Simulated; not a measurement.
**ZnS: geometry relaxation (part 1 of 2)**

ZnS (Pm-3m, 2 atoms in the cell), computed with DFT, PBE, PAW with the program's default frozen-core files, scalar-relativistic, no spin polarisation.

The structure was built on a prototype by a generator; it need not be a known phase. It belongs to a series of runs on one base structure; here: cell relaxed at zero pressure. Figures and captions count atoms from 1; the log counts them from 0 in places.

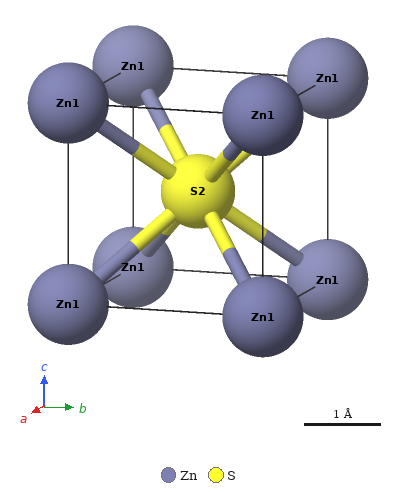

Figure 1. The structure as given in the input (ball-and-stick view of the cell of the calculation, seen slightly off an axis; atoms are numbered from 1 in the order of the input). Near neighbours in the crystal (not all of them lie inside the picture): Zn has 8 S at 2.35 Å; S has 8 Zn at 2.35 Å.

### The input
```yaml
crystal:
  lattice:
    - [2.7144176166, 0.0, 0.0]
    - [0.0, 2.7144176166, 0.0]
    - [0.0, 0.0, 2.7144176166]
  atoms:
    - { symbol: Zn, position: [0.0, 0.0, 0.0] }
    - { symbol: S, position: [0.5, 0.5, 0.5] }
kpoints:
  mp_grid: { grid: [15, 15, 15] }
scf:
  occupations: { method: fermi_dirac, width: 0.1 }
hamiltonian:
  xc: pbe
  pseudopotentials: { kind: paw }
output:
  forces: true
  stress: true
relax:
  f_tol: 0.005
  max_steps: 40
  cell: {}
```

Launched with:
```bash
dft run input.yaml --threads 1 --pin off --max-ram 2048MiB --backend cpu --events-out ev --progress --plain --runs-dir out
```

### Output
```
Engine: dft, x86_64-unknown-linux-gnu
Pseudopotentials: kind: paw
Pseudopotential: Zn, paw, valence charge 12, recommended cutoff 420 eV (normal), Zn.paw
Pseudopotential: S, paw, valence charge 6, recommended cutoff 420 eV (normal), S.paw
Functional definition: PBE
  parameter kappa = 0.804
  parameter beta = 0.06672455060314922
  exchange = pbe_x(kappa = kappa, mu = beta*pi^2/3)
  correlation = pbe_c(beta = beta)
Crystal: 2 atoms, lattice volume = 20.000 Å³
Basis set: ecut = 420 eV, 389 PW (Γ), exchange–correlation on 40×40×40 points (8 copies of the dense FFT grid, shifted against one another)
Bands: 13, of which v1, the nominal top of the filled ones, is band 9 counted from 1 (8 counted from 0)
Symmetry: 48 space group operations
Space group: Pm-3m (ITA 221), of the structure as read, at distance tolerance 2.7e-5 Å
k-points: 120 of 3375
Non-local potential: Zn, projectors of the file, l = 0: 2, l = 1: 2, l = 2: 3, l = 3: 1
Non-local potential: S, projectors of the file, l = 0: 2, l = 1: 2, l = 2: 2
PAW form: soft (Blöchl's): semilocal exchange-correlation on the pseudo side does not see the compensation charge
PAW one-centre angular grid: Zn, 590 points (default); XC on 64 Gauss nodes
PAW one-centre angular grid: S, 110 points (default); XC on 64 Gauss nodes
Initial density: superposition of atomic densities (neutral atoms: chi_scale 0, normalization atom), corrected by the library's trained network
Initial wavefunctions: pseudopotential atomic-orbital guess
Functional: x = pbe(κ = 0.804, μ = 0.2195149727645171), c = pbe(β = 0.06672455060314922)
SCF iter   1: F=—  HF=-4218.045068 eV  |F-HF|=—  |Δ(HF+E_count)|=         —  Δρ=7.48e-3  dr2=9.37e-3  ethr=1.77e-3  ⟨swp⟩=5.5  Hψ=9311  notcnv=0
preconditioner: auto → none  [metal: Δε(μ)=0.051 eV  Ē_g=14.726 eV  σ=0.100 eV  W_gap=0.13  n_scr=6 (ndim 8)  ℏωp=35.2 eV  f_vac=0.000  D(μ)=0.77/eV (n_scr^D=6)  sad-step TF]
SCF iter   2: F=—  HF=-4218.041117 eV  |F-HF|=—  |Δ(HF+E_count)|=   3.95e-3  Δρ=4.39e-3  dr2=3.42e-3  ethr=5.20e-5  ⟨swp⟩=1.1  Hψ=2558  notcnv=0
SCF iter   3: F=—  HF=-4218.040939 eV  |F-HF|=—  |Δ(HF+E_count)|=   1.78e-4  Δρ=2.32e-3  dr2=7.60e-4  ethr=1.90e-5  ⟨swp⟩=2.2  Hψ=2436  notcnv=0
SCF iter   4: F=—  HF=-4218.040616 eV  |F-HF|=—  |Δ(HF+E_count)|=   3.23e-4  Δρ=3.93e-4  dr2=1.52e-5  ethr=4.22e-6  ⟨swp⟩=2.0  Hψ=2482  notcnv=0
SCF iter   5: F=—  HF=-4218.040702 eV  |F-HF|=—  |Δ(HF+E_count)|=   8.58e-5  Δρ=8.66e-5  dr2=1.59e-6  ethr=8.42e-8  ⟨swp⟩=2.0  Hψ=2522  notcnv=0
SCF iter   6: F=—  HF=-4218.040702 eV  |F-HF|=—  |Δ(HF+E_count)|=   3.25e-7  Δρ=3.28e-5  dr2=1.00e-7  ethr=8.82e-9  ⟨swp⟩=2.0  Hψ=2481  notcnv=0
SCF iter   7: F=-4218.040702 eV  HF=-4218.040702 eV  |F-HF|=2.74e-9  |Δ(HF+E_count)|=   2.12e-8  Δρ=5.95e-6  dr2=3.95e-9  ethr=5.56e-10  ⟨swp⟩=4.1  Hψ=5250  notcnv=0
SCF 1 converged in 7 iterations: F = -4218.040702 eV  dr2 = 3.95e-9
  greatest PAW one-centre occupation: 0.981 electrons in one spin orbital (limit 2), on the Zn atom at site 0 (counted from 0), in its partial waves of l = 2
relax step   1: F+E_penalty+E_count = -4218.04070170 eV  Δ(F+E_penalty+E_count) = +0.000e0 eV  max|allowed force component| = 1.561e-30 eV/Å  Δτ_max = 0.0000 Å  P = +109.025 GPa  Ω = 20.000 Å³  (7 SCF iters, dr2 threshold 1.00e-7 eV, accepted)
Crystal: 2 atoms, lattice volume = 23.070 Å³
Basis set: ecut = 420 eV, 461 PW (Γ), exchange–correlation on 40×40×40 points (8 copies of the dense FFT grid, shifted against one another)
Initial density: handed on by an earlier stage of this run
Initial wavefunctions: those handed on with the density
iter 1 solved again at ethr=1.16e-4 eV; its pass at ethr=3.10e-3 eV (dr2=2.09e-2 eV) is discarded
SCF iter   1: F=—  HF=-4219.575435 eV  |F-HF|=—  |Δ(HF+E_count)|=         —  Δρ=1.10e-2  dr2=2.10e-2  ethr=1.16e-4  ⟨swp⟩=1.1  Hψ=13148  notcnv=0
preconditioner: auto → none  [metal: Δε(μ)=0.010 eV  Ē_g=13.836 eV  σ=0.100 eV  W_gap=0.02  n_scr=6 (ndim 8)  ℏωp=32.8 eV  f_vac=0.000  D(μ)=0.93/eV (n_scr^D=6)]
SCF iter   2: F=—  HF=-4219.571443 eV  |F-HF|=—  |Δ(HF+E_count)|=   3.99e-3  Δρ=3.60e-3  dr2=3.13e-3  ethr=1.16e-4  ⟨swp⟩=2.0  Hψ=2906  notcnv=0
SCF iter   3: F=—  HF=-4219.569472 eV  |F-HF|=—  |Δ(HF+E_count)|=   1.97e-3  Δρ=2.57e-3  dr2=7.49e-4  ethr=1.74e-5  ⟨swp⟩=2.0  Hψ=3387  notcnv=0
SCF iter   4: F=—  HF=-4219.569286 eV  |F-HF|=—  |Δ(HF+E_count)|=   1.86e-4  Δρ=5.02e-4  dr2=3.92e-5  ethr=4.16e-6  ⟨swp⟩=2.3  Hψ=2369  notcnv=0
SCF iter   5: F=—  HF=-4219.569415 eV  |F-HF|=—  |Δ(HF+E_count)|=   1.29e-4  Δρ=1.11e-4  dr2=1.55e-6  ethr=2.18e-7  ⟨swp⟩=2.3  Hψ=2609  notcnv=0
SCF iter   6: F=-4219.569416 eV  HF=-4219.569416 eV  |F-HF|=2.57e-9  |Δ(HF+E_count)|=   6.23e-7  Δρ=1.10e-5  dr2=1.28e-8  ethr=1.11e-9  ⟨swp⟩=5.0  Hψ=6319  notcnv=0
SCF 2 converged in 6 iterations: F = -4219.569416 eV  dr2 = 1.28e-8
  greatest PAW one-centre occupation: 0.983 electrons in one spin orbital (limit 2), on the Zn atom at site 0 (counted from 0), in its partial waves of l = 2
relax step   2: F+E_penalty+E_count = -4219.56941611 eV  Δ(F+E_penalty+E_count) = -1.529e0 eV  max|allowed force component| = 1.315e-31 eV/Å  Δτ_max = 0.0000 Å  P = +56.510 GPa  Ω = 23.070 Å³  energy of the carried Pulay correction = -4.101e-3 eV  (6 SCF iters, dr2 threshold 2.00e-7 eV, accepted)
Crystal: 2 atoms, lattice volume = 26.439 Å³
Basis set: ecut = 420 eV, 485 PW (Γ), exchange–correlation on 40×40×40 points (8 copies of the dense FFT grid, shifted against one another)
iter 1 solved again at ethr=2.81e-5 eV; its pass at ethr=3.10e-3 eV (dr2=5.07e-3 eV) is discarded
SCF iter   1: F=—  HF=-4220.395153 eV  |F-HF|=—  |Δ(HF+E_count)|=         —  Δρ=6.30e-3  dr2=5.31e-3  ethr=2.81e-5  ⟨swp⟩=1.9  Hψ=13411  notcnv=0
preconditioner: auto → none  [metal: Δε(μ)=0.040 eV  Ē_g=12.943 eV  σ=0.100 eV  W_gap=0.10  n_scr=6 (ndim 8)  ℏωp=30.6 eV  f_vac=0.000  D(μ)=1.05/eV (n_scr^D=6)]
SCF iter   2: F=—  HF=-4220.394378 eV  |F-HF|=—  |Δ(HF+E_count)|=   7.76e-4  Δρ=1.82e-3  dr2=3.97e-4  ethr=2.81e-5  ⟨swp⟩=2.2  Hψ=2509  notcnv=0
SCF iter   3: F=—  HF=-4220.394371 eV  |F-HF|=—  |Δ(HF+E_count)|=   6.92e-6  Δρ=1.98e-3  dr2=5.31e-4  ethr=2.21e-6  ⟨swp⟩=2.9  Hψ=3253  notcnv=0
SCF iter   4: F=—  HF=-4220.394168 eV  |F-HF|=—  |Δ(HF+E_count)|=   2.02e-4  Δρ=1.14e-4  dr2=2.23e-6  ethr=2.21e-6  ⟨swp⟩=2.2  Hψ=2518  notcnv=0
SCF iter   5: F=—  HF=-4220.394218 eV  |F-HF|=—  |Δ(HF+E_count)|=   4.97e-5  Δρ=1.74e-5  dr2=4.30e-8  ethr=1.24e-8  ⟨swp⟩=2.1  Hψ=2642  notcnv=0
SCF iter   6: F=-4220.394218 eV  HF=-4220.394218 eV  |F-HF|=6.32e-10  |Δ(HF+E_count)|=   2.81e-8  Δρ=2.45e-6  dr2=1.56e-9  ethr=2.39e-10  ⟨swp⟩=2.1  Hψ=5805  notcnv=0
SCF 3 converged in 6 iterations: F = -4220.394218 eV  dr2 = 1.56e-9
  greatest PAW one-centre occupation: 0.984 electrons in one spin orbital (limit 2), on the Zn atom at site 0 (counted from 0), in its partial waves of l = 2
relax step   3: F+E_penalty+E_count = -4220.39421799 eV  Δ(F+E_penalty+E_count) = -8.248e-1 eV  max|allowed force component| = 1.726e-31 eV/Å  Δτ_max = 0.0000 Å  P = +25.292 GPa  Ω = 26.439 Å³  energy of the carried Pulay correction = -7.983e-3 eV  (6 SCF iters, dr2 threshold 2.00e-7 eV, accepted)
Crystal: 2 atoms, lattice volume = 30.220 Å³
Basis set: ecut = 420 eV, 619 PW (Γ), exchange–correlation on 40×40×40 points (8 copies of the dense FFT grid, shifted against one another)
iter 1 solved again at ethr=1.12e-5 eV; its pass at ethr=3.10e-3 eV (dr2=2.02e-3 eV) is discarded
SCF iter   1: F=—  HF=-4220.727091 eV  |F-HF|=—  |Δ(HF+E_count)|=         —  Δρ=3.50e-3  dr2=1.91e-3  ethr=1.12e-5  ⟨swp⟩=2.0  Hψ=13235  notcnv=0
preconditioner: auto → none  [metal: Δε(μ)=0.022 eV  Ē_g=12.199 eV  σ=0.100 eV  W_gap=0.05  n_scr=6 (ndim 8)  ℏωp=28.7 eV  f_vac=0.000  D(μ)=1.12/eV (n_scr^D=6)]
SCF iter   2: F=—  HF=-4220.726767 eV  |F-HF|=—  |Δ(HF+E_count)|=   3.24e-4  Δρ=3.71e-3  dr2=1.86e-3  ethr=1.06e-5  ⟨swp⟩=2.4  Hψ=2806  notcnv=0
SCF iter   3: F=—  HF=-4220.726775 eV  |F-HF|=—  |Δ(HF+E_count)|=   8.08e-6  Δρ=6.12e-4  dr2=8.53e-5  ethr=1.03e-5  ⟨swp⟩=2.1  Hψ=2354  notcnv=0
SCF iter   4: F=—  HF=-4220.726678 eV  |F-HF|=—  |Δ(HF+E_count)|=   9.69e-5  Δρ=7.57e-5  dr2=1.42e-6  ethr=4.74e-7  ⟨swp⟩=2.5  Hψ=2942  notcnv=0
iter 5 did not close the SCF: its close was put off for the readings that it lacked (scf_convergence_deferred on its scf_iter line)
SCF iter   5: F=-4220.726601 eV  HF=-4220.726601 eV  |F-HF|=3.56e-8  |Δ(HF+E_count)|=   7.70e-5  Δρ=1.27e-5  dr2=6.46e-8  ethr=7.89e-9  ⟨swp⟩=2.0  Hψ=2638  notcnv=0
SCF iter   6: F=-4220.726601 eV  HF=-4220.726601 eV  |F-HF|=6.42e-10  |Δ(HF+E_count)|=   7.44e-9  Δρ=2.39e-6  dr2=8.26e-10  ethr=3.59e-10  ⟨swp⟩=2.6  Hψ=5453  notcnv=0
SCF 4 converged in 6 iterations: F = -4220.726601 eV  dr2 = 8.26e-10
  greatest PAW one-centre occupation: 0.985 electrons in one spin orbital (limit 2), on the Zn atom at site 0 (counted from 0), in its partial waves of l = 2
relax step   4: F+E_penalty+E_count = -4220.72660105 eV  Δ(F+E_penalty+E_count) = -3.324e-1 eV  max|allowed force component| = 3.246e-31 eV/Å  Δτ_max = 0.0000 Å  P = +4.856 GPa  Ω = 30.220 Å³  energy of the carried Pulay correction = -1.173e-2 eV  (6 SCF iters, dr2 threshold 2.00e-7 eV, accepted)
Crystal: 2 atoms, lattice volume = 31.594 Å³
iter 1 solved again at ethr=1.80e-6 eV; its pass at ethr=3.10e-3 eV (dr2=3.25e-4 eV) is discarded
SCF iter   1: F=—  HF=-4220.743261 eV  |F-HF|=—  |Δ(HF+E_count)|=         —  Δρ=1.03e-3  dr2=2.43e-4  ethr=1.80e-6  ⟨swp⟩=2.4  Hψ=12125  notcnv=0
preconditioner: auto → none  [metal: Δε(μ)=0.013 eV  Ē_g=11.998 eV  σ=0.100 eV  W_gap=0.03  n_scr=6 (ndim 8)  ℏωp=28.0 eV  f_vac=0.000  D(μ)=1.20/eV (n_scr^D=6)]
SCF iter   2: F=—  HF=-4220.743041 eV  |F-HF|=—  |Δ(HF+E_count)|=   2.20e-4  Δρ=1.90e-3  dr2=5.20e-4  ethr=1.35e-6  ⟨swp⟩=3.5  Hψ=3363  notcnv=0
SCF iter   3: F=—  HF=-4220.742987 eV  |F-HF|=—  |Δ(HF+E_count)|=   5.32e-5  Δρ=3.88e-4  dr2=1.54e-5  ethr=1.35e-6  ⟨swp⟩=2.0  Hψ=2381  notcnv=0
SCF iter   4: F=—  HF=-4220.742934 eV  |F-HF|=—  |Δ(HF+E_count)|=   5.35e-5  Δρ=1.37e-4  dr2=2.12e-6  ethr=8.55e-8  ⟨swp⟩=2.2  Hψ=2424  notcnv=0
SCF iter   5: F=—  HF=-4220.742935 eV  |F-HF|=—  |Δ(HF+E_count)|=   8.91e-7  Δρ=2.77e-5  dr2=9.03e-8  ethr=1.18e-8  ⟨swp⟩=2.2  Hψ=2610  notcnv=0
SCF iter   6: F=-4220.742935 eV  HF=-4220.742935 eV  |F-HF|=6.00e-11  |Δ(HF+E_count)|=   4.82e-8  Δρ=2.57e-6  dr2=8.77e-10  ethr=5.02e-10  ⟨swp⟩=4.0  Hψ=5242  notcnv=0
SCF 5 converged in 6 iterations: F = -4220.742935 eV  dr2 = 8.77e-10
relax step   5: F+E_penalty+E_count = -4220.74293494 eV  Δ(F+E_penalty+E_count) = -1.633e-2 eV  max|allowed force component| = 5.341e-32 eV/Å  Δτ_max = 0.0000 Å  P = -0.648 GPa  Ω = 31.594 Å³  energy of the carried Pulay correction = -1.296e-2 eV  (6 SCF iters, dr2 threshold 2.00e-7 eV, accepted)
Crystal: 2 atoms, lattice volume = 31.426 Å³
iter 1 solved again at ethr=4.24e-8 eV; its pass at ethr=3.10e-3 eV (dr2=7.62e-6 eV) is discarded
SCF iter   1: F=—  HF=-4220.743499 eV  |F-HF|=—  |Δ(HF+E_count)|=         —  Δρ=1.36e-4  dr2=4.46e-6  ethr=4.24e-8  ⟨swp⟩=3.5  Hψ=11600  notcnv=0
preconditioner: auto → none  [metal: Δε(μ)=0.014 eV  Ē_g=12.056 eV  σ=0.100 eV  W_gap=0.03  n_scr=6 (ndim 8)  ℏωp=28.1 eV  f_vac=0.000  D(μ)=1.19/eV (n_scr^D=6)]
SCF iter   2: F=—  HF=-4220.743429 eV  |F-HF|=—  |Δ(HF+E_count)|=   6.98e-5  Δρ=2.54e-4  dr2=9.30e-6  ethr=2.48e-8  ⟨swp⟩=3.4  Hψ=3356  notcnv=0
SCF iter   3: F=—  HF=-4220.743428 eV  |F-HF|=—  |Δ(HF+E_count)|=   1.25e-6  Δρ=5.90e-5  dr2=3.46e-7  ethr=2.48e-8  ⟨swp⟩=2.0  Hψ=2355  notcnv=0
iter 4 did not close the SCF: its close was put off for the readings that it lacked (scf_convergence_deferred on its scf_iter line)
SCF iter   4: F=-4220.743428 eV  HF=-4220.743428 eV  |F-HF|=3.76e-10  |Δ(HF+E_count)|=   2.20e-7  Δρ=9.13e-6  dr2=8.35e-9  ethr=1.92e-9  ⟨swp⟩=2.5  Hψ=2628  notcnv=0
iter 5 did not close the SCF: its close was put off for the readings that it lacked (scf_convergence_deferred on its scf_iter line)
SCF iter   5: F=-4220.743428 eV  HF=-4220.743428 eV  |F-HF|=8.46e-11  |Δ(HF+E_count)|=   6.20e-9  Δρ=1.23e-6  dr2=1.75e-10  ethr=4.64e-11  ⟨swp⟩=2.1  Hψ=2525  notcnv=0
SCF iter   6: F=-4220.743428 eV  HF=-4220.743428 eV  |F-HF|=0.00e0  |Δ(HF+E_count)|=  1.26e-10  Δρ=7.80e-8  dr2=1.18e-12  ethr=1.00e-12  ⟨swp⟩=1.0  Hψ=4692  notcnv=0
SCF 6 converged in 6 iterations: F = -4220.743428 eV  dr2 = 1.18e-12
relax step   6: F+E_penalty+E_count = -4220.74342831 eV  Δ(F+E_penalty+E_count) = -4.934e-4 eV  max|allowed force component| = 2.260e-31 eV/Å  Δτ_max = 0.0000 Å  P = -0.009 GPa  Ω = 31.426 Å³  energy of the carried Pulay correction = -1.282e-2 eV  (6 SCF iters, dr2 threshold 2.00e-7 eV, accepted)
Basis set: ecut = 420 eV, 619 PW (Γ), exchange–correlation on 48×48×48 points (8 copies of the dense FFT grid, shifted against one another)
Initial wavefunctions: pseudopotential atomic-orbital guess (no wavefunctions were taken with the density)
iter 1 solved again at ethr=3.32e-6 eV; its pass at ethr=3.10e-3 eV (dr2=5.97e-4 eV) is discarded
SCF iter   1: F=—  HF=-4220.784655 eV  |F-HF|=—  |Δ(HF+E_count)|=         —  Δρ=5.45e-3  dr2=3.68e-4  ethr=3.32e-6  ⟨swp⟩=2.2  Hψ=12097  notcnv=0
preconditioner: auto → none  [metal: Δε(μ)=0.015 eV  Ē_g=12.048 eV  σ=0.100 eV  W_gap=0.04  n_scr=6 (ndim 8)  ℏωp=28.1 eV  f_vac=0.000  D(μ)=1.18/eV (n_scr^D=6)]
SCF iter   2: F=—  HF=-4220.801300 eV  |F-HF|=—  |Δ(HF+E_count)|=   1.66e-2  Δρ=4.40e-3  dr2=2.12e-3  ethr=2.04e-6  ⟨swp⟩=2.3  Hψ=2794  notcnv=0
SCF iter   3: F=—  HF=-4220.804635 eV  |F-HF|=—  |Δ(HF+E_count)|=   3.34e-3  Δρ=1.67e-3  dr2=5.55e-5  ethr=2.04e-6  ⟨swp⟩=2.0  Hψ=2529  notcnv=0
SCF iter   4: F=—  HF=-4220.806452 eV  |F-HF|=—  |Δ(HF+E_count)|=   1.82e-3  Δρ=6.07e-4  dr2=6.82e-6  ethr=3.08e-7  ⟨swp⟩=2.0  Hψ=2992  notcnv=0
SCF iter   5: F=—  HF=-4220.806747 eV  |F-HF|=—  |Δ(HF+E_count)|=   2.95e-4  Δρ=1.10e-4  dr2=2.83e-7  ethr=3.79e-8  ⟨swp⟩=2.0  Hψ=2543  notcnv=0
SCF iter   6: F=—  HF=-4220.806755 eV  |F-HF|=—  |Δ(HF+E_count)|=   8.18e-6  Δρ=8.99e-6  dr2=2.77e-9  ethr=1.57e-9  ⟨swp⟩=2.0  Hψ=2597  notcnv=0
SCF iter   7: F=—  HF=-4220.806756 eV  |F-HF|=—  |Δ(HF+E_count)|=   5.18e-8  Δρ=3.35e-7  dr2=1.26e-11  ethr=1.00e-12  ⟨swp⟩=4.4  Hψ=8074  notcnv=0
SCF iter   8: F=-4220.806756 eV  HF=-4220.806756 eV  |F-HF|=9.09e-13  |Δ(HF+E_count)|=  5.00e-11  Δρ=1.45e-8  dr2=3.23e-14  ethr=1.00e-12  ⟨swp⟩=5.0  Hψ=6072  notcnv=0
SCF 7 converged in 8 iterations: F = -4220.806756 eV  dr2 = 3.23e-14
  greatest PAW one-centre occupation: 0.986 electrons in one spin orbital (limit 2), on the Zn atom at site 0 (counted from 0), in its partial waves of l = 2
relax step   7: F+E_penalty+E_count = -4220.80675551 eV  Δ(F+E_penalty+E_count) = -6.333e-2 eV  max|allowed force component| = 6.163e-32 eV/Å  Δτ_max = 0.0000 Å  P = +3.231 GPa  Ω = 31.426 Å³  stress off target by 3.23e0 GPa  SCF on the basis re-selected at this cell (its energy is not comparable with the rows above)  (8 SCF iters)
basis re-selected at this cell: Δ(F+E_penalty+E_count) = -6.333e-2 eV, ΔP = +3.240 GPa vs the last step (what re-selecting the basis moved, of the pressure what is left beyond the Pulay correction that the steps carried, after the strain that the cell walked since its last selection, with what the two solves' SCF thresholds leave and, on support functions, any second-order correction that the steps lacked; it is no measure of the basis error at this ecutwfc). The dense FFT grid was sized anew with the basis: this SCF ran on 24×24×24 points, the steps before it on 20×20×20, so part of this shift can come from that change (see relax.cell in the input reference). This SCF's stress stands 3.23e0 GPa from its target on what of the cell is left free (relax.cell.stress_tol is 5.00e-2 GPa) and its largest allowed force component is 6.16e-32 eV/Å (relax.f_tol is 5.00e-3 eV/Å): not within both, so this SCF does not close the relaxation
Crystal: 2 atoms, lattice volume = 32.274 Å³
iter 1 solved again at ethr=5.56e-7 eV; its pass at ethr=3.10e-3 eV (dr2=1.00e-4 eV) is discarded
```

Timing: the run behind this (2 atoms in its input) took 15 s (wall time) on one thread of Intel Xeon 6975P-C (Granite Rapids), with a peak memory of 0.37 GiB. The host was shared, so the time is rough. The program was a development build.
